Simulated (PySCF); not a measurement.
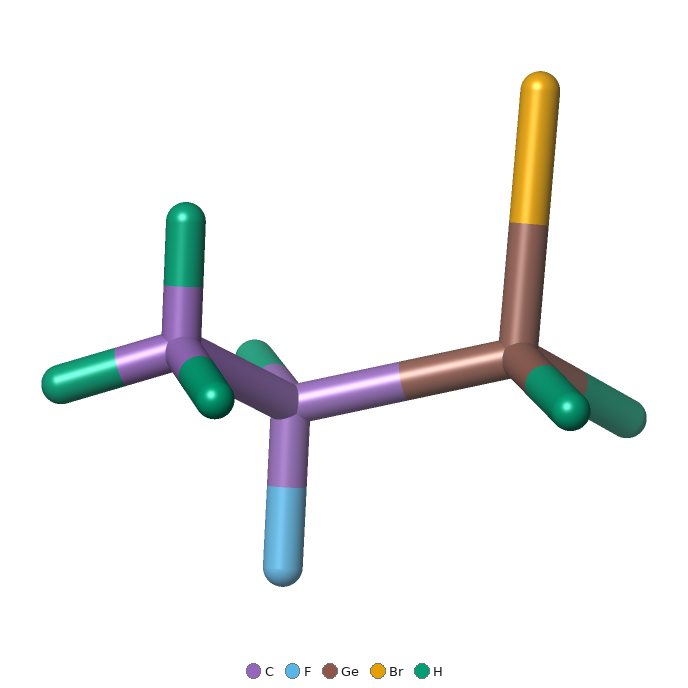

The computed structure is the end point of a GFN2-xTB optimisation. No frequency run is at hand to confirm it as a minimum. Method: CAM-B3LYP/def2-SVPD, gas phase (PySCF 2.14.0). Excitations: vertical, linear response.

Computed properties:

The species is C2H6BrFGe (`C[C@H](F)[GeH2][Br]`).
- dipole moment: 0.73 D
- HOMO energy (Kohn–Sham orbital): −9.41 eV
- LUMO energy (Kohn–Sham orbital): 0.39 eV
- HOMO–LUMO gap: 9.79 eV
- mean static polarisability: 77.3 bohr³
- lowest vertical singlet excitation: 6.39 eV
- its oscillator strength: 0.015
- brightest of the 8 lowest singlets: 7.95 eV
- its oscillator strength: 0.05

The geometry is semi-empirical. Around Br, Ge such bond lengths and angles can be off by a tenth of an ångström or more and by several degrees, and values that hang on the shape move with them.

The TDDFT CAM-B3LYP/def2-SVPD run behind this (11 atoms in its input) took 67 s of wall time on one thread of Arm Neoverse N1, with a peak memory of 0.79 GiB. The host was shared with other jobs.
